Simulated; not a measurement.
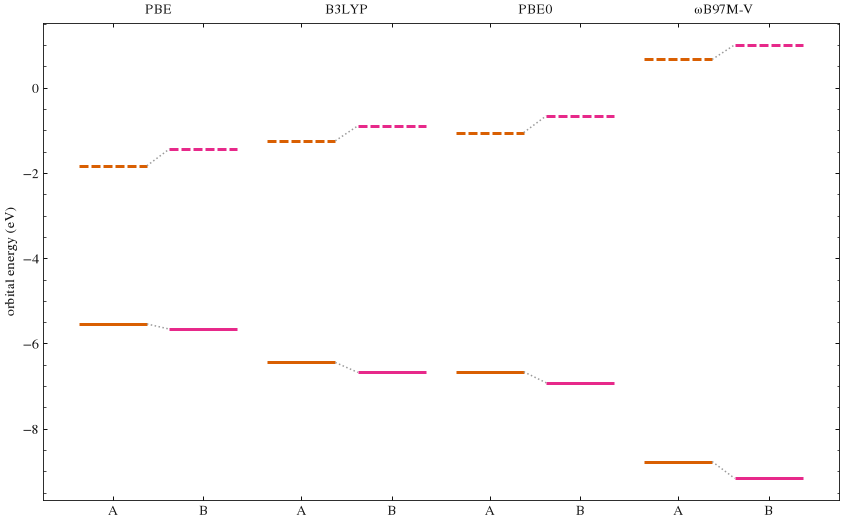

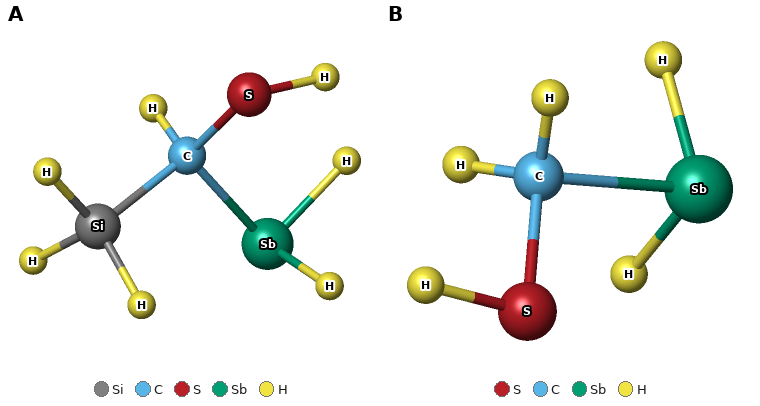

One change: A, CH₇SSbSi (SMILES [SiH3][C@@H](S)[SbH2]), becomes B, CH₅SSb (SMILES S[CH2][SbH2]). SiH₃ on C is replaced by H. HOMO (solid) and LUMO (dashed) computed in def2-TZVPP at PBE0-D4/def2-TZVP geometries, both minima by their frequencies, gas phase. Empty levels above zero depend strongly on the basis.

What does the change do to HOMO and LUMO?

Answer. PBE: the HOMO falls by 0.12 eV, the LUMO rises by 0.40 eV, and the separation goes from 3.71 to 4.23 eV. B3LYP: the HOMO falls by 0.23 eV, the LUMO rises by 0.35 eV, and the separation goes from 5.20 to 5.79 eV. PBE0: the HOMO falls by 0.26 eV, the LUMO rises by 0.39 eV, and the separation goes from 5.61 to 6.27 eV. ωB97M-V: the HOMO falls by 0.40 eV, the LUMO rises by 0.34 eV, and the separation goes from 9.43 to 10.17 eV.

Do the functionals agree on the effect?

Answer. They agree on the direction for both levels; the HOMO shift lies between −0.40 and −0.12 eV and the LUMO shift between 0.34 and 0.40 eV, while the separations themselves differ by up to 5.9 eV between functionals.

Caveats: core potentials past krypton; spin-orbit coupling is left out, and with Sb it can shift these values.
